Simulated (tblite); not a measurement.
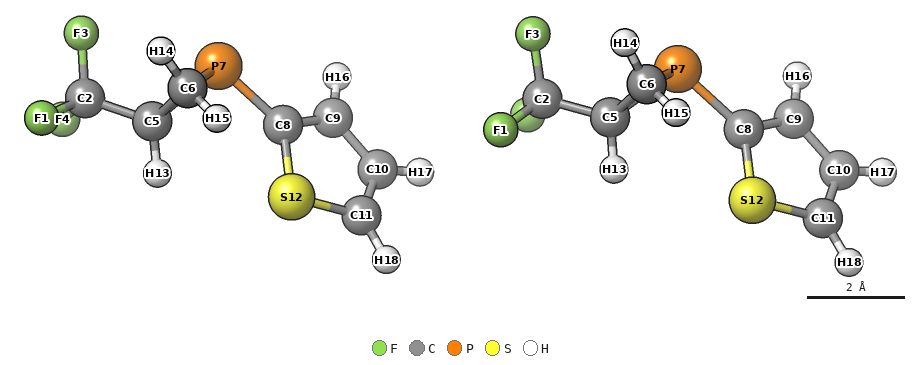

Two geometries of C₇H₆F₃PS, drawn at one scale. One is the start of a relaxation, the other its converged end. A ball-and-stick model, seen from a free direction.

Theory: GFN2-xTB geometry optimisation, gas phase in tblite 0.8.0. 

> Which one is relaxed?

The left one is the relaxed one. F1 moves most after the best rigid fit: 0.27 Å. By element the largest moves are F 0.27 Å, H 0.19 Å, C 0.11 Å, S 0.09 Å, P 0.07 Å. Some distances before and after: C5–P7 1.818 → 1.860 Å, C8–S12 1.702 → 1.742 Å, P7–C8 1.850 → 1.812 Å, C10–C11 1.383 → 1.358 Å. Bond angles that change, for instance: C2–C5–P7 120.6° → 115.6°, C2–C5–C6 121.3° → 116.4°, C2–C5–H13 108.0° → 112.7°. The energy falls by 4.21 kcal/mol in 75 geometry steps. The run took 0.76 s on 1 thread of Arm Neoverse V1, with other jobs on the host.
